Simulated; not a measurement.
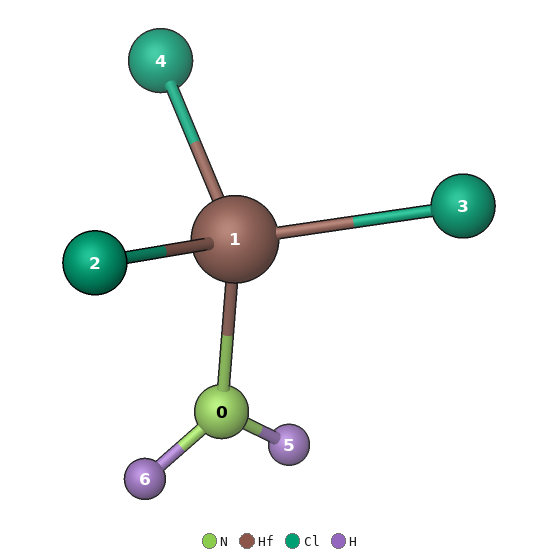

The picture shows the input geometry. Atoms are numbered from 0, in the order of the input.

Input file:

```yaml
crystal:
  periodic: [false, false, false]
  atoms:
    - {symbol: N, position_ang: [-0.566240, 0.727375, 0.884454]}
    - {symbol: Hf, position_ang: [0.313829, -0.425308, -0.485406]}
    - {symbol: Cl, position_ang: [1.913168, -1.702181, 0.639750]}
    - {symbol: Cl, position_ang: [-1.361746, -1.685965, -1.518695]}
    - {symbol: Cl, position_ang: [1.338332, 0.940626, -2.089584]}
    - {symbol: H, position_ang: [-1.465254, 1.179498, 0.784763]}
    - {symbol: H, position_ang: [-0.172089, 0.965955, 1.784707]}
basis:
  gaussian: {orbitals: def2-SVP}
hamiltonian: {xc: {name: r2SCAN}}
md: {timestep: 1 fs, n_steps: 20, ensemble: nvt_langevin, temperature: 700, initial_velocities: maxwell_boltzmann, friction: 0.01, seed: 632}
```

It was started with:

```sh
dft run in.yaml --threads 4 --pin off --events-out ev --progress --plain --max-ram 10444MiB
```

Output (its end):

```
mean field -40389.45874329 eV, -1484.2852318573 hartree, gradient 1.1e-5 eV, S^2 0.000000; 1 other end points of the search recorded, 0 dependent functions left out
the calculation of the forces begins
reference -40389.45877155 eV, -1484.2852328962 hartree; 36, 36 occupied and 74, 74 virtual orbitals, 1187 factors
md step    20: t =    20.00 fs  T =   292.4 K  F+E_penalty+E_count = -40389.45874329 eV  E_kin = 0.264553 eV  (51 SCF iters)
Total energy: -40389.45877155 eV, -1484.2852328962 hartree
Atom 0 at    -0.718813     0.667910     0.925783 Å, force     0.763580    -0.888790    -1.448189 eV/Å
Atom 1 at     0.328721    -0.374226    -0.489740 Å, force    -2.911683    -2.942730     3.028860 eV/Å
Atom 2 at     1.946377    -1.722849     0.535638 Å, force     0.242209     0.014419     0.141031 eV/Å
Atom 3 at    -1.331738    -1.774259    -1.505446 Å, force     0.415817     0.449659     0.159692 eV/Å
Atom 4 at     1.260051     0.907210    -1.971050 Å, force     1.822702     2.611093    -2.856555 eV/Å
Atom 5 at    -1.704112     0.835144     0.741797 Å, force    -0.167174     0.280748     0.393099 eV/Å
Atom 6 at    -0.320943     1.201046     1.677954 Å, force    -0.165451     0.475600     0.582061 eV/Å
Dipole moment:    -0.138485     0.539360     0.259538 e Å
```

The calculation finished and met its thresholds.

Cost: the calculation behind this (7 atoms in its input) took 71 s (wall time) on 4 threads of Arm Neoverse V1. The host was shared with other jobs. The program was a development build.
